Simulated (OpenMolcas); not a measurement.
Single-point calculation of C2H3F2Si (part 1 of 3)

- system: C2H3F2Si, multiplicity 2
- method: HF/ANO-R0, ROHF, sfX2C (OpenMolcas 26.06)

The geometry comes from this level: PBE0-D4/def2-TZVP.

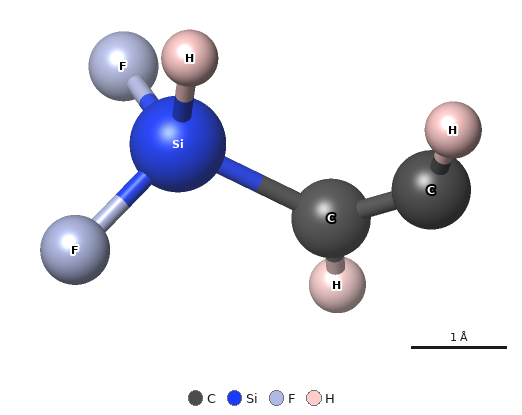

Fig. 1: The structure (ball-and-stick view, seen at a tilt).

## The input
```
&GATEWAY
Coord=coord.xyz
Basis=ANO-R0
Group=NoSym
&SEWARD
&SCF
UHF
Spin=2
PrOrbitals=0
&RASSCF
FileOrb=$Project.UnaOrb
Spin=2
Nactel=1 0 0
Inactive=23
Ras2=1
OutOrbitals=Canonical
OrbListing=Nothing
```

## File coord.xyz
```
8

C      0.855200     0.475100     1.494400
C      0.948700     0.119800     0.241900
Si    -0.602400    -0.240700    -0.691900
F     -0.572000    -1.723000    -1.260300
F     -0.719900     0.713400    -1.955600
H      0.063700     0.635800     2.215100
H      1.921500     0.036900    -0.245900
H     -1.802600    -0.074200     0.146400
```

Launch command:
```bash
export MOLCAS_MEM=1860
pymolcas step1.input > step1.log
```

## Output
```
--- Start Module: gateway ---

                                              &GATEWAY

                       available to each process: 1.9 GB of memory, 1 thread

++    Symmetry information:
      ---------------------

                    Character Table for C1

                             E
                    a        1  x, y, xy, Rz, z, xz, Ry, yz, Rx, I
--

++    Basis set information:
      ----------------------

      Basis set label: C.ANO-R...2S1P.

      Electronic valence basis set:
      ------------------
      Associated Effective Charge   6.000000 au
      Associated Actual Charge      6.000000 au
      Nuclear Model: Finite nucleus - Gaussian distribution
        Gaussian exponent, Xi/bohr**(-2):  6.80775E+08

      Shell  nPrim  nBasis  Cartesian Spherical Contaminant
         s      12       2        X
         p       7       1        X

      Basis set label: SI.ANO-R...3S2P.

      Electronic valence basis set:
      ------------------
      Associated Effective Charge  14.000000 au
      Associated Actual Charge     14.000000 au
      Nuclear Model: Finite nucleus - Gaussian distribution
        Gaussian exponent, Xi/bohr**(-2):  4.34677E+08

      Shell  nPrim  nBasis  Cartesian Spherical Contaminant
         s      16       3        X
         p      11       2        X

      Basis set label: F.ANO-R...2S1P.

      Electronic valence basis set:
      ------------------
      Associated Effective Charge   9.000000 au
      Associated Actual Charge      9.000000 au
      Nuclear Model: Finite nucleus - Gaussian distribution
        Gaussian exponent, Xi/bohr**(-2):  5.35469E+08

      Shell  nPrim  nBasis  Cartesian Spherical Contaminant
         s      13       2        X
         p       8       1        X

      Basis set label: H.ANO-R...1S.

      Electronic valence basis set:
      ------------------
      Associated Effective Charge   1.000000 au
      Associated Actual Charge      1.000000 au
      Nuclear Model: Finite nucleus - Gaussian distribution
        Gaussian exponent, Xi/bohr**(-2):  2.12482E+09

      Shell  nPrim  nBasis  Cartesian Spherical Contaminant
         s       7       1        X
--

++    Molecular structure info:
      -------------------------

                    ************************************************
                    **** Cartesian Coordinates / bohr, angstrom ****
                    ************************************************

     Center  Label                x              y              z                     x              y              z
        1      C1               1.616094       0.897809       2.824007              0.855200       0.475100       1.494400
        2      C2               1.792783       0.226389       0.457125              0.948700       0.119800       0.241900
        3      SI3             -1.138371      -0.454857      -1.307502             -0.602400      -0.240700      -0.691900
        4      F4              -1.080923      -3.255998      -2.381622             -0.572000      -1.723000      -1.260300
        5      F5              -1.360414       1.348131      -3.695548             -0.719900       0.713400      -1.955600
        6      H6               0.120376       1.201488       4.185932              0.063700       0.635800       2.215100
        7      H7               3.631109       0.069731      -0.464684              1.921500       0.036900      -0.245900
        8      H8              -3.406420      -0.140218       0.276656             -1.802600      -0.074200       0.146400

                    ***************************************
                    *    InterNuclear Distances / bohr    *
                    ***************************************

               1 C1            2 C2            3 SI3           4 F4            5 F5            6 H6
    1 C1       0.000000
    2 C2       2.466608        0.000000
    3 SI3      5.146469        3.488505        0.000000
    4 F4       7.185164        5.333263        3.000571        0.000000
    5 F5       7.181016        5.333446        3.000473        4.796094        0.000000
    6 H6       2.045540        4.201401        5.874158        8.027769        8.020722        0.000000
    7 H7       3.944805        2.062453        4.871701        6.077695        6.081784        5.935853
    8 H8       5.726442        5.215236        2.784349        4.709826        4.709536        5.433314

               7 H7            8 H8
    7 H7       0.000000
    8 H8       7.079582        0.000000

                    *******************************************
                    *    InterNuclear Distances / angstrom    *
                    *******************************************

               1 C1            2 C2            3 SI3           4 F4            5 F5            6 H6
    1 C1       0.000000
    2 C2       1.305273        0.000000
    3 SI3      2.723394        1.846037        0.000000
    4 F4       3.802225        2.822241        1.587834        0.000000
    5 F5       3.800030        2.822338        1.587782        2.537984        0.000000
    6 H6       1.082453        2.223286        3.108471        4.248112        4.244383        0.000000
    7 H7       2.087501        1.091403        2.577993        3.216177        3.218341        3.141118
    8 H8       3.030303        2.759784        1.473414        2.492333        2.492179        2.875186

               7 H7            8 H8
    7 H7       0.000000
    8 H8       3.746353        0.000000

                    **************************************
                    *    Valence Bond Angles / degree    *
                    **************************************
                          Atom centers                 Phi
                      2 C2       1 C1       6 H6       137.03
                      1 C1       2 C2       7 H7       120.89

           ***************************************************************
           *              Valence Dihedral Angles / degree               *
           ***************************************************************
                    Atom centers                       Phi1     Phi2     Theta
           6 H6       1 C1       2 C2       7 H7        137.03   120.89  -180.00
--

            Nuclear Potential Energy            221.94966589 au

--- Stop Module: gateway /rc=_RC_ALL_IS_WELL_ ---

--- Start Module: seward ---

                                              &SEWARD

                       available to each process: 1.9 GB of memory, 1 thread

               SEWARD will generate:
                  Multipole Moment integrals up to order  2
                  Kinetic Energy integrals
                  Nuclear Attraction integrals (finite nuclei - Gaussian type)
                  One-Electron Hamiltonian integrals
                  Velocity integrals
                  Relativistic X2C integrals
                  Orbital angular momentum around ( -0.3976  -0.3693  -1.1681 )
                  Velocity quadrupole around ( -0.3976  -0.3693  -1.1681 )
                  Atomic mean-field integrals
                  Two-Electron Repulsion integrals

                   Integrals are discarded if absolute value <: 1.00E-14
                   Integral cutoff threshold is set to       <: 1.00E-16

            Nuclear Potential Energy            221.94966589 au

      Basis set specifications :
      Symmetry species         a
      Basis functions           32

--- Stop Module: seward /rc=_RC_ALL_IS_WELL_ ---
--- Module seward spent 1 second ---

--- Start Module: scf ---

                                                &SCF

                       available to each process: 1.9 GB of memory, 1 thread

++    Input section:
      --------------

      Header of the integral files:

      Cartesian coordinates in angstrom:
      -----------------------------------------------------
      No.  Label        X            Y            Z
      -----------------------------------------------------
       1   C1         0.85520000   0.47510000   1.49440000
       2   C2         0.94870000   0.11980000   0.24190000
       3   SI3       -0.60240000  -0.24070000  -0.69190000
       4   F4        -0.57200000  -1.72300000  -1.26030000
       5   F5        -0.71990000   0.71340000  -1.95560000
       6   H6         0.06370000   0.63580000   2.21510000
       7   H7         1.92150000   0.03690000  -0.24590000
       8   H8        -1.80260000  -0.07420000   0.14640000
      -----------------------------------------------------
      Nuclear repulsion energy =  221.94966589
--

++    Orbital specifications:
      -----------------------

      Symmetry species               1
                                     a
      Frozen orbitals                0
      Occupied orbitals alpha       24
      Occupied orbitals beta        23
      Secondary orbitals alpha       8
      Secondary orbitals beta        9
      Deleted orbitals               0
      Total number of orbitals      32
      Number of basis functions     32
--

      Molecular charge                           0.000

++    Optimization specifications:
      ----------------------------

      SCF Algorithm: Conventional USCF
      D(i)-D(i-1) density differences are used
      Number of density matrices in core                 5
      Maximum number of NDDO SCF iterations            400
      Maximum number of HF SCF iterations              400
      Threshold for SCF energy change             1.00E-09
      Threshold for density matrix                1.00E-04
      Threshold for Fock matrix                   1.50E-04
      Threshold for linear dependence             1.00E-09
      Threshold at which DIIS is turned on        1.50E-01
      Maximum depth in the DIIS procedure                5
      Maximum depth in the BFGS Hessian update          30
      Threshold at which QNR/C2DIIS is turned on  7.50E-02
      Threshold for Norm(delta) (QNR/C2DIIS)      1.00E-03
      All orbitals punched on: UHFORB
--

      Input vectors read from INPORB
      Orbital file label: *Guess orbitals

++ Convergence information
                               UHF SCF        iterations: Energy and convergence statistics

Iter     Tot. SCF        One-elec.       Two-elec.     Energy      Max Dij or  Max Fij      DNorm      TNorm      AccCon     Time
         Energy          Energy          Energy        Change      Delta Norm                                                in Sec.
   1  -565.019851054 -1227.047600945   440.078084005   0.00E+00    4.18E-01*   1.39E-01*    9.43E+00   1.08E+02   None         0.
   2  -565.368037557 -1226.075800268   438.758096824  -3.48E-01*   2.18E-01*   7.35E-02*    3.22E+00   1.08E+02   EDIIS        0.
   3  -565.413656145 -1225.716833087   438.353511056  -4.56E-02*   1.33E-01*   4.68E-02*    1.14E+00   1.08E+02   EDIIS        0.
   4  -565.426845047 -1226.322491949   438.945981016  -1.32E-02*   5.16E-02*   2.52E-02*    5.57E-01   1.08E+02   c2DIIS       0.
   5  -565.433679599 -1226.052363280   438.669017794  -6.83E-03*   6.38E-02*   1.03E-02*    1.64E-01   1.08E+02   QNRc2DIIS    0.
   6  -565.434924267 -1226.080434620   438.695844466  -1.24E-03*   2.67E-01*   1.17E-02*    9.08E-02   1.08E+02   QNRc2DIIS    0.
   7  -565.437629421 -1226.053060466   438.665765159  -2.71E-03*   1.39E-01*   1.17E-02*    3.52E-01   1.08E+02   QNRc2DIIS    0.
   8  -565.438882372 -1226.071563512   438.683015253  -1.25E-03*   2.56E-01*   8.92E-03*    1.71E-01   1.08E+02   QNRc2DIIS    0.
   9  -565.440929071 -1226.032866034   438.642271076  -2.05E-03*   4.16E-02*   2.06E-03*    3.44E-01   1.08E+02   QNRc2DIIS    0.
  10  -565.440981567 -1226.028909272   438.638261819  -5.25E-05*   3.12E-03*   5.32E-04*    5.61E-02   1.08E+02   QNRc2DIIS    0.
  11  -565.440985246 -1226.029085292   438.638434160  -3.68E-06*   5.71E-03*   5.11E-04*    5.09E-03   1.08E+02   QNRc2DIIS    0.
  12  -565.440985831 -1226.030575144   438.639923426  -5.85E-07*   1.50E-02*   5.65E-04*    1.08E-02   1.08E+02   QNRc2DIIS    0.
  13  -565.440992385 -1226.029501760   438.638843489  -6.55E-06*   3.96E-04    3.61E-05     1.92E-02   1.08E+02   QNRc2DIIS    0.
  14  -565.440992415 -1226.029632878   438.638974576  -3.04E-08*   2.62E-04    1.55E-05     8.19E-04   1.08E+02   QNRc2DIIS    0.
  15  -565.440992425 -1226.029724844   438.639066533  -9.69E-09*   1.06E-04    8.48E-06     6.08E-04   1.08E+02   QNRc2DIIS    0.
  16  -565.440992426 -1226.029698043   438.639039730  -1.18E-09*   3.33E-05    2.12E-06     2.30E-04   1.08E+02   QNRc2DIIS    0.
  17  -565.440992426 -1226.029693117   438.639034804  -1.41E-10    7.50E-06    6.95E-07     8.17E-05   1.08E+02   QNRc2DIIS    0.

       Convergence after  17 Iterations
--

 *****************************************************************************************************************************
 *                                             SCF/KS-DFT Program, Final results                                             *
 *                                                       Final Results                                                       *
 *****************************************************************************************************************************

::    Total SCF energy                               -565.4409924261
      One-electron energy                           -1226.0296931168
      Two-electron energy                             438.6390348043
      Nuclear repulsion energy                        221.9496658864
      Kinetic energy (interpolated)                   575.8657696510
      Virial theorem                                    0.9818972098
      Total spin, S(S+1)                                1.0060753508
      Total spin, S                                     0.6207476749
      Max non-diagonal density matrix element           0.0000025765
      Max non-diagonal Fock matrix element              0.0000003908

      No orbitals printed

++    Static properties:
      ------------------

      LoProp Charges per center
```

Time and hardware: the OpenMolcas run behind this (8 atoms in its input) took 3.6 s on one thread of Arm Neoverse V2. The host was shared, so the time is rough.
